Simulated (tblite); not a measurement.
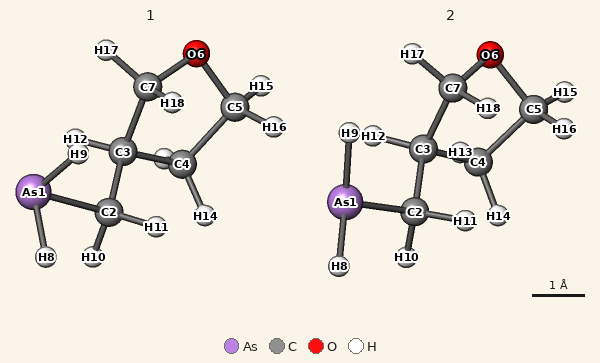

Two geometries of C5H11AsO, drawn at one scale. One is the start of a relaxation, the other its converged end. Style: ball-and-stick. Shown from a free direction.

Level of theory: GFN2-xTB geometry optimisation, gas phase in tblite. 

**Which one is relaxed?**

Structure 1 is the relaxed one. After 61 geometry steps the energy has fallen by 159.6 kJ/mol. The atom that moves furthest after the best rigid fit is H9 (0.71 Å). Largest moves by element: H 0.71 Å, As 0.30 Å, O 0.19 Å, C 0.11 Å. Some distances before and after: As1–C2 1.931 → 1.990 Å, As1–H8 1.560 → 1.505 Å, As1–H9 1.553 → 1.501 Å, C3–C4 1.499 → 1.544 Å. Bond angles that change, for instance: H8–As1–H9 112.7° → 88.8°, C2–As1–H8 114.1° → 93.4°, C2–As1–H9 113.9° → 95.4°.

Cost: the GFN2-xTB geometry optimisation behind this (18 atoms in its input) took 0.63 s (wall time) on one thread of Arm Neoverse N1, with a peak memory of 0.18 GiB. The host was shared, so the time is rough.
